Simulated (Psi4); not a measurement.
## GeH₃S: excited-state calculation (part 1 of 2)

System: GeH₃S, multiplicity 2, SMILES [SH][GeH2].
Method: CIS/aug-cc-pVDZ-DK, UHF, sfX2C (Psi4 1.11).

The geometry comes from this level: PBE0-D4/def2-TZVP.

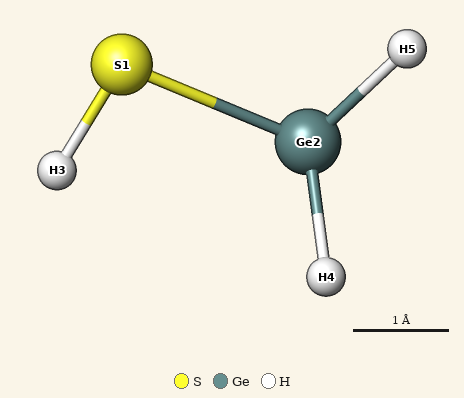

*The input geometry (ball-and-stick view, seen on its broad side; atoms are numbered from 1 in the order of the input). Sticks mark near contacts.*

Bond lengths as drawn: Ge–H 1.55 Å, Ge–S 2.22 Å and H–S 1.34 Å.

Input (calc.dat):
```python
memory 1600 MB

molecule molecule1 {
  0 2
  S      1.138600    -0.803200     0.659500
  Ge    -0.389500     0.679300     0.030100
  H      0.246200    -1.778900     0.894600
  H     -1.364100     0.019600    -0.978800
  H      0.418600     1.809400    -0.646900
  symmetry c1
}

set {
  basis        aug-cc-pVDZ-DK
  reference    uhf
  save_jk      true
  basis_guess  3-21G
  relativistic x2c
}

from psi4.driver.procrouting.response.scf_response import tdscf_excitations
E, wfn = energy('hf', return_wfn=True)
states = tdscf_excitations(wfn, states=3, tda=True)
print_variables()
```

Launched with:
```bash
psi4 calc.dat calc.out -n 1
```

The program's output:
```
Psi4 1.11 release

Relativistic analytic gradients are not implemented yet, re-routing to finite differences.

  //>>>>>>>>>>>>>>>>>>>>>>>>>>>>>>>>>>>//
  //       Guess SCF, 3-21G Basis      //
  //<<<<<<<<<<<<<<<<<<<<<<<<<<<<<<<<<<<//

   => Loading Basis Set <=

    Name: 3-21G
    Role: ORBITAL
    Keyword: BASIS

         ---------------------------------------------------------
                           SCF Castup computation
         ---------------------------------------------------------
                                   SCF
                              UHF Reference
                        1 Threads,   1525 MiB Core
         ---------------------------------------------------------

  ==> Geometry <==

    Molecular point group: c1
    Full point group: C1

    Geometry (in Angstrom), charge = 0, multiplicity = 2:

       Center              X                  Y                   Z               Mass
    ------------   -----------------  -----------------  -----------------  -----------------
         S            1.075190734641    -1.028924568365     0.452242687501    31.972071174400
         GE          -0.452909265359     0.453575431635    -0.177157312499    73.921177761000
         H            0.182790734641    -2.004624568365     0.687342687501     1.007825032230
         H           -1.427509265359    -0.206124568365    -1.186057312499     1.007825032230
         H            0.355190734641     1.583675431635    -0.854157312499     1.007825032230

  Running in c1 symmetry.

  Rotational constants: A =      2.76261  B =      0.14462  C =      0.14008 [cm^-1]
  Rotational constants: A =  82820.83511  B =   4335.70819  C =   4199.49424 [MHz]
  Nuclear repulsion =  162.595028682439732

  Charge       = 0
  Multiplicity = 2
  Electrons    = 51
  Nalpha       = 26
  Nbeta        = 25

  ==> Algorithm <==

  SCF Algorithm Type is DF.
  DIIS enabled.
  MOM disabled.
  Fractional occupation disabled.
  Guess Type is SAD.
  Energy threshold   = 1.00e-06
  Density threshold  = 1.00e-06
  Integral threshold = 1.00e-12

  ==> Primary Basis <==

  Basis Set: 3-21G
    Blend: 3-21G
    Number of shells: 23
    Number of basis functions: 42
    Number of Cartesian functions: 42
    Spherical Harmonics?: false
    Max angular momentum: 2

   => Loading Basis Set <=

    Name: (3-21G AUX)
    Role: JKFIT
    Keyword: DF_BASIS_SCF

   => Loading Basis Set <=

    Name: (3-21G AUX)
    Role: DECON
    Keyword: BASIS_RELATIVISTIC

  ==> Integral Setup <==

  DFHelper Memory: AOs need 0.011 GiB; user supplied 1.118 GiB.
  SCF_SUBTYPE=INCORE selected. In-core MEM_DF algorithm will be used.
  Using in-core AOs.

  ==> MemDFJK: Density-Fitted J/K Matrices <==

    J tasked:                   Yes
    K tasked:                   Yes
    wK tasked:                   No
    Memory [MiB]:              1144
    Algorithm:                 Core
    Schwarz Cutoff:           1E-12
    Mask sparsity (%):       3.1746
    Fitting Condition:        1E-10

   => Auxiliary Basis Set <=

  Basis Set: (3-21G AUX)
    Blend: DEF2-UNIVERSAL-JKFIT
    Number of shells: 116
    Number of basis functions: 586
    Number of Cartesian functions: 586
    Spherical Harmonics?: false
    Max angular momentum: 5

 OEINTS: Using relativistic (X2C) overlap, kinetic, and potential integrals.
         ------------------------------------------------------------
         Spin-Free X2C Integrals at the One-Electron Level (SFX2C-1e)
         ------------------------------------------------------------

  ==> X2C Options <==

    Computational Basis: 3-21G
    X2C Basis: (3-21G AUX)
    The X2C Hamiltonian will be computed in the X2C Basis

    Comparing only 42 out of 93 elements of H_Dirac

    The 1-norm of |H_X2C - H_Dirac| is: 37805.861899851392

    WARNING: The X2C and Dirac Hamiltonians have substatially different eigenvalues!
             This is probably caused by the recontraction of the basis set.

  Minimum eigenvalue in the overlap matrix is 1.3090076720E-02.
  Reciprocal condition number of the overlap matrix is 3.3973991420E-03.
    Using symmetric orthogonalization.

  ==> Pre-Iterations <==

  SCF Guess: Superposition of Atomic Densities via on-the-fly atomic UHF (no occupation information).

   -------------------------
    Irrep   Nso     Nmo
   -------------------------
     A         42      42
   -------------------------
    Total      42      42
   -------------------------

  ==> Iterations <==

                           Total Energy        Delta E     RMS |[F,P]|

   @DF-UHF iter SAD: -76412.42542239636532   -7.64124e+04   0.00000e+00
   @DF-UHF iter   1: -76415.68088276572234   -3.25546e+00   2.42325e-02 DIIS/ADIIS
   @DF-UHF iter   2: -76416.22748008223425   -5.46597e-01   6.12226e-03 DIIS/ADIIS
   @DF-UHF iter   3: -76416.27568636734213   -4.82063e-02   1.29792e-03 DIIS/ADIIS
   @DF-UHF iter   4: -76416.28016953576298   -4.48317e-03   5.78739e-04 DIIS/ADIIS
   @DF-UHF iter   5: -76416.28208345589519   -1.91392e-03   2.72298e-04 DIIS/ADIIS
   @DF-UHF iter   6: -76416.28274545680324   -6.62001e-04   8.12250e-05 DIIS
   @DF-UHF iter   7: -76416.28278765497089   -4.21982e-05   3.21186e-05 DIIS
   @DF-UHF iter   8: -76416.28279450653645   -6.85157e-06   1.27930e-05 DIIS
   @DF-UHF iter   9: -76416.28279550526349   -9.98727e-07   5.29281e-06 DIIS
   @DF-UHF iter  10: -76416.28279563615797   -1.30894e-07   1.80611e-06 DIIS
   @DF-UHF iter  11: -76416.28279565113189   -1.49739e-08   5.96459e-07 DIIS
  Energy and wave function converged.

  ==> Post-Iterations <==

   @Spin Contamination Metric:   3.195479493E-03
   @S^2 Expected:                7.500000000E-01
   @S^2 Observed:                7.531954795E-01
   @S   Expected:                5.000000000E-01
   @S   Observed:                5.000000000E-01

    Orbital Energies [Eh]
    ---------------------

    Alpha Occupied:

       1A   -37375.306804     2A    -91.615365     3A    -53.296252
       4A    -46.518795     5A    -46.517051     6A    -46.516495
       7A     -8.970329     8A     -7.377402     9A     -6.599599
      10A     -6.598129    11A     -6.594960    12A     -5.215917
      13A     -5.213180    14A     -5.210968    15A     -1.575168
      16A     -1.573765    17A     -1.572405    18A     -1.571060
      19A     -1.569916    20A     -0.992332    21A     -0.732256
      22A     -0.551288    23A     -0.487705    24A     -0.455319
      25A     -0.408687    26A     -0.322339

    Alpha Virtual:

      27A      0.104274    28A      0.172475    29A      0.188351
      30A      0.216064    31A      0.367169    32A      0.402389
      33A      0.407216    34A      0.444710    35A      0.693038
      36A      0.728343    37A      0.737461    38A      0.878075
      39A      1.199434    40A      1.310321    41A      1.339269
      42A      8.345195

    Beta Occupied:

       1A   -37375.304873     2A    -91.614167     3A    -53.294319
       4A    -46.516123     5A    -46.515525     6A    -46.514152
       7A     -8.968989     8A     -7.371537     9A     -6.598325
      10A     -6.596282    11A     -6.591563    12A     -5.211270
      13A     -5.208690    14A     -5.204074    15A     -1.572310
      16A     -1.570719    17A     -1.569289    18A     -1.566861
      19A     -1.565987    20A     -0.980823    21A     -0.684997
      22A     -0.542625    23A     -0.471337    24A     -0.427303
      25A     -0.384670

    Beta Virtual:

      26A      0.015879    27A      0.128150    28A      0.187456
      29A      0.209686    30A      0.230805    31A      0.381389
      32A      0.417428    33A      0.458191    34A      0.465441
      35A      0.697002    36A      0.731490    37A      0.748123
      38A      0.884364    39A      1.200400    40A      1.321835
      41A      1.349363    42A      8.359040

    Final Occupation by Irrep:
              A
    DOCC [    25 ]
    SOCC [     1 ]
    NA   [    26 ]
    NB   [    25 ]

  @DF-UHF Final Energy: -76416.28279565113189

   => Energetics <=

    Nuclear Repulsion Energy =            162.5950286824397324
    One-Electron Energy =              -77711.5453310713055544
    Two-Electron Energy =                1132.6675067377354935
    Total Energy =                     -76416.2827956511318916

  UHF NO Occupations:
  HONO-2 :   24  A 1.9996428
  HONO-1 :   25  A 1.9989358
  HONO-0 :   26  A 1.0000000
  LUNO+0 :   27  A 0.0010642
  LUNO+1 :   28  A 0.0003572
  LUNO+2 :   29  A 0.0001044
  LUNO+3 :   30  A 0.0000436

Computation Completed

  //>>>>>>>>>>>>>>>>>>>>>>>>>>>>>>>>>>>//
  //                 HF                //
  //<<<<<<<<<<<<<<<<<<<<<<<<<<<<<<<<<<<//

   => Loading Basis Set <=

    Name: AUG-CC-PVDZ-DK
    Role: ORBITAL
    Keyword: BASIS

         ---------------------------------------------------------
                                   SCF
                              UHF Reference
                        1 Threads,   1525 MiB Core
         ---------------------------------------------------------

  ==> Geometry <==

    Molecular point group: c1
    Full point group: C1

    Geometry (in Angstrom), charge = 0, multiplicity = 2:

       Center              X                  Y                   Z               Mass
    ------------   -----------------  -----------------  -----------------  -----------------
         S            1.075190734641    -1.028924568365     0.452242687501    31.972071174400
         GE          -0.452909265359     0.453575431635    -0.177157312499    73.921177761000
         H            0.182790734641    -2.004624568365     0.687342687501     1.007825032230
         H           -1.427509265359    -0.206124568365    -1.186057312499     1.007825032230
         H            0.355190734641     1.583675431635    -0.854157312499     1.007825032230

  Running in c1 symmetry.

  Rotational constants: A =      2.76261  B =      0.14462  C =      0.14008 [cm^-1]
  Rotational constants: A =  82820.83511  B =   4335.70819  C =   4199.49424 [MHz]
  Nuclear repulsion =  162.595028682439732

  Charge       = 0
  Multiplicity = 2
  Electrons    = 51
  Nalpha       = 26
  Nbeta        = 25

  ==> Algorithm <==

  SCF Algorithm Type is DF.
  DIIS enabled.
  MOM disabled.
  Fractional occupation disabled.
  Guess Type is SAD.
  Energy threshold   = 1.00e-06
  Density threshold  = 1.00e-06
  Integral threshold = 1.00e-12

  ==> Primary Basis <==

  Basis Set: AUG-CC-PVDZ-DK
    Blend: AUG-CC-PVDZ-DK
    Number of shells: 40
    Number of basis functions: 90
    Number of Cartesian functions: 95
    Spherical Harmonics?: true
    Max angular momentum: 2

   => Loading Basis Set <=

    Name: (AUG-CC-PVDZ-DK AUX)
    Role: JKFIT
    Keyword: DF_BASIS_SCF

   => Loading Basis Set <=

    Name: (AUG-CC-PVDZ-DK AUX)
    Role: DECON
    Keyword: BASIS_RELATIVISTIC

  Computing basis projection from 3-21G to AUG-CC-PVDZ-DK

  ==> Integral Setup <==

  DFHelper Memory: AOs need 0.031 GiB; user supplied 1.118 GiB.
  SCF_SUBTYPE=INCORE selected. In-core MEM_DF algorithm will be used.
  Using in-core AOs.

  ==> MemDFJK: Density-Fitted J/K Matrices <==

    J tasked:                   Yes
    K tasked:                   Yes
    wK tasked:                   No
    Memory [MiB]:              1144
    Algorithm:                 Core
    Schwarz Cutoff:           1E-12
    Mask sparsity (%):       0.0000
    Fitting Condition:        1E-10

   => Auxiliary Basis Set <=

  Basis Set: (AUG-CC-PVDZ-DK AUX)
    Blend: DEF2-UNIVERSAL-JKFIT
    Number of shells: 116
    Number of basis functions: 448
    Number of Cartesian functions: 586
    Spherical Harmonics?: true
    Max angular momentum: 5

 OEINTS: Using relativistic (X2C) overlap, kinetic, and potential integrals.
         ------------------------------------------------------------
         Spin-Free X2C Integrals at the One-Electron Level (SFX2C-1e)
         ------------------------------------------------------------

  ==> X2C Options <==

    Computational Basis: AUG-CC-PVDZ-DK
    X2C Basis: (AUG-CC-PVDZ-DK AUX)
    The X2C Hamiltonian will be computed in the X2C Basis

    Comparing only 90 out of 169 elements of H_Dirac

    The 1-norm of |H_X2C - H_Dirac| is: 582.956893339425

    WARNING: The X2C and Dirac Hamiltonians have substatially different eigenvalues!
             This is probably caused by the recontraction of the basis set.

  Minimum eigenvalue in the overlap matrix is 9.0857985329E-04.
  Reciprocal condition number of the overlap matrix is 1.2743749694E-04.
    Using symmetric orthogonalization.

  ==> Pre-Iterations <==

  SCF Guess: Orbitals guess was supplied from a previous computation.

   -------------------------
    Irrep   Nso     Nmo
   -------------------------
     A         90      90
   -------------------------
    Total      90      90
   -------------------------

  ==> Iterations <==

                           Total Energy        Delta E     RMS |[F,P]|
```

Timing: the Psi4 run behind this (5 atoms in its input) needed 5.7 s of wall time on one thread of Intel Xeon Platinum 8375C (Ice Lake). The host was shared with other jobs.
